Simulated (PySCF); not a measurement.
Input file:

```
{"job": {"kind": "sp", "xc": "wB97X", "basis": "ma-def2-TZVP", "d3": "d3bj", "grid": 2}, "charge": 0, "multiplicity": 1}
C     -1.026216     0.252331    -0.013764
C      0.100059    -0.469412    -0.047852
C      1.401831     0.112546     0.044956
N      2.464863     0.569887     0.119234
H     -1.006365     1.340003     0.088354
H     -2.000050    -0.236549    -0.088307
H      0.071078    -1.558983    -0.150278
```

Command:

```sh
OMP_NUM_THREADS=1 python redox_run.py task.json out
```

Geometry: PBE0-D3(BJ)/def2-SVP.

Level of theory: PySCF, DFT single point, gas phase, functional wB97X.

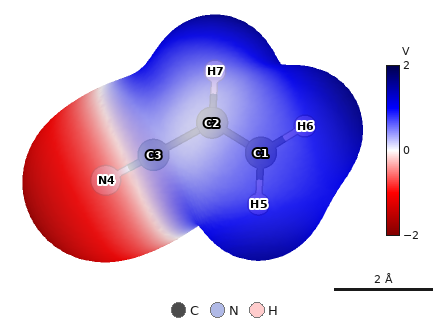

C3H3N (SMILES C=CC#N). The electrostatic potential painted on the density surface at 0.002 e/bohr³, seen at a tilt; the colour scale runs from red (negative) to blue (positive).

Describe the electrostatic potential map.

Answer. The most negative region (about −1.8 V) lies over N4, the most positive (about +1.6 V) over H6 and H7. N4 is a likely acceptor of a hydrogen bond.

Timing: the PySCF run behind this (7 atoms in its input) took 9.2 s of wall time on one thread of Intel Xeon Platinum 8259CL, with a peak memory of 0.58 GiB. The host was shared with other jobs, which can slow a run.
